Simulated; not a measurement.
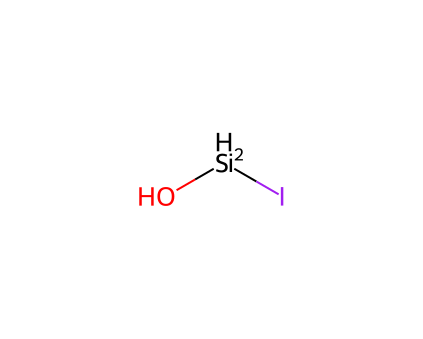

Skeletal drawing of a molecule.

Question: Give its SMILES.

Answer: O[SiH2]I

Question: Give the formula, hydrogens included.

Answer: H3IOSi.

Question: An optimisation with PBE0-D4/def2-TZVP gave a structure of which point group?

Answer: C1.

More results for the same structure follow; atom numbers are the same in all pictures, views and colours differ. The geometry was computed by an optimisation with PBE0-D4/def2-TZVP.

Levels of theory compared

Program: an electronic-structure code.

Tabulate dipole (D), HOMO–LUMO gap (eV), HOMO energy (eV) at these levels: B3LYP-D4/def2-TZVPP; PBE-D4/def2-TZVPP; r2SCAN-D4/def2-TZVPP; ωB97M-V/def2-TZVPP.

```csv
level,dipole (D),HOMO–LUMO gap (eV),HOMO energy (eV)
B3LYP-D4/def2-TZVPP,1.30,6.92,−7.44
PBE-D4/def2-TZVPP,1.28,5.40,−6.54
r2SCAN-D4/def2-TZVPP,1.34,6.05,−6.85
ωB97M-V/def2-TZVPP,1.35,11.32,−9.82
```

Charges

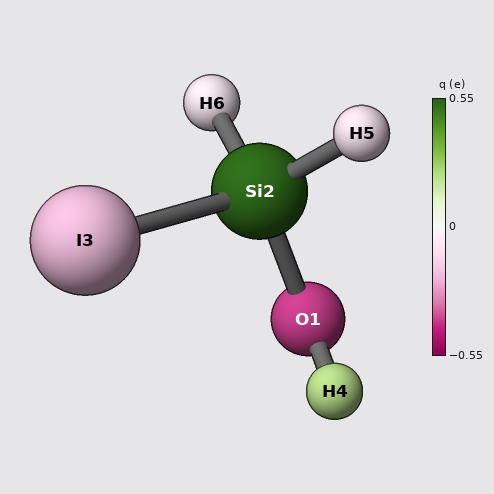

Atoms are coloured by their Mulliken charges. Method: RKS r2SCAN-D4/def2-TZVPP, core potentials on I.

Question: Which atom carries the highest charge (most positive or least negative)?

Answer: Si2 (0.52 e).

Question: And the lowest?

Answer: O1 (−0.39 e).

Give the Mulliken charges atom by atom.

```csv
atom,value (e)
O1,−0.39
Si2,0.52
I3,−0.19
H4,0.21
H5,−0.08
H6,−0.06
```

Vibrations

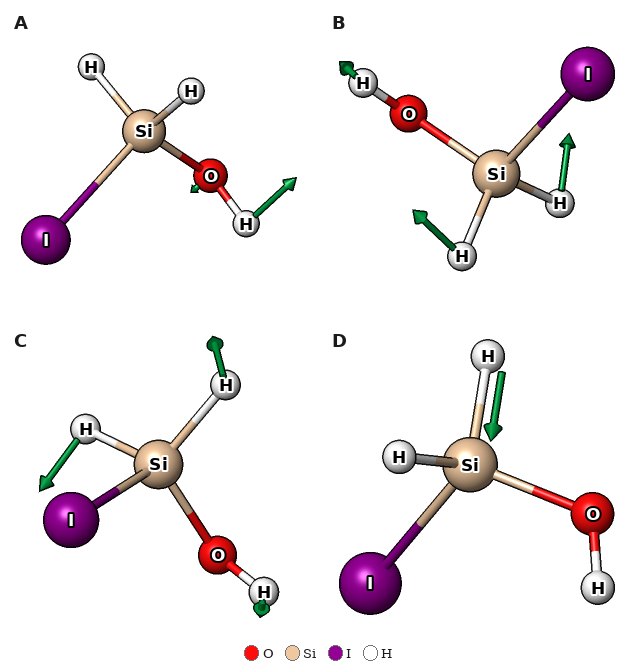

4 normal modes of one molecule or complex, as arrows. Harmonic vibrations computed with RKS PBE0-D4/def2-TZVP, core potentials on I at a stationary point of the same level.

Question: Match the panels to the wavenumbers 263 cm⁻¹, 561 cm⁻¹, 960 cm⁻¹, 2281 cm⁻¹.

Answer: A: 263 cm⁻¹, a torsion or out-of-plane motion in which bond lengths and bond angles hardly change
B: 960 cm⁻¹, H–Si–H bending
C: 561 cm⁻¹, H–Si–I bending
D: 2281 cm⁻¹, Si–H stretching

Mulliken values depend strongly on the basis set and can even reverse the polarity of a bond.

Wall-clock times with 6 atoms in the input: PBE-D4/def2-TZVPP single point, 12 s; B3LYP-D4/def2-TZVPP single point, 15 s; r2SCAN-D4/def2-TZVPP single point, 20 s; wB97M-V/def2-TZVPP single point, 20 s; PBE0-D4/def2-TZVP vibrational analysis, 1.7 min; PBE0-D4/def2-TZVP relaxation, 1.9 min. They ran on 2 threads of AMD EPYC. Launch command: `dft run in.yaml --threads 2 --pin off --events-out ev --progress --plain --max-ram 4352MiB`. The times give a sense of scale, and aren't a controlled comparison. The hosts were shared, and the program was a development build.
